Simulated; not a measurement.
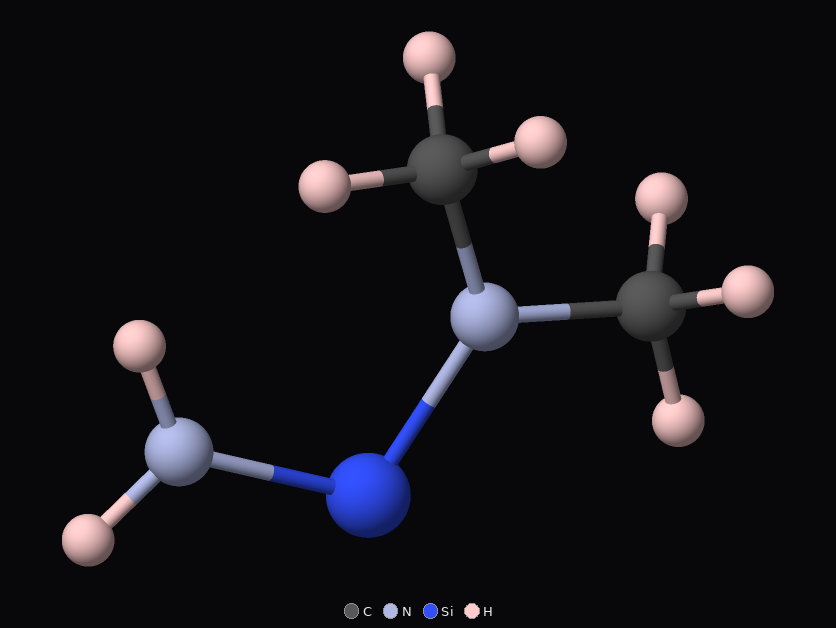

Harmonic vibrations computed with RKS PBE0-D4/def2-TZVP at a stationary point of the same level.

**Minimum or transition state?**

A minimum: no imaginary frequency, and the lowest mode lies at 66 cm⁻¹.

**List the wavenumbers.**

33 modes: 66, 161, 230, 255, 285, 355, 379, 401, 446, 648, 782, 842, 1019, 1084, 1112, 1166, 1235, 1319, 1435, 1462, 1468, 1479, 1494, 1518, 1584, 2995, 3001, 3040, 3047, 3106, 3134, 3585, 3692 cm⁻¹.

A run of the PBE0-D4/def2-TZVP vibrational analysis behind this (13 atoms in its input) took 3.4 min (wall time) on 4 threads of Arm Neoverse V1. The host was shared, and the program was a development build.
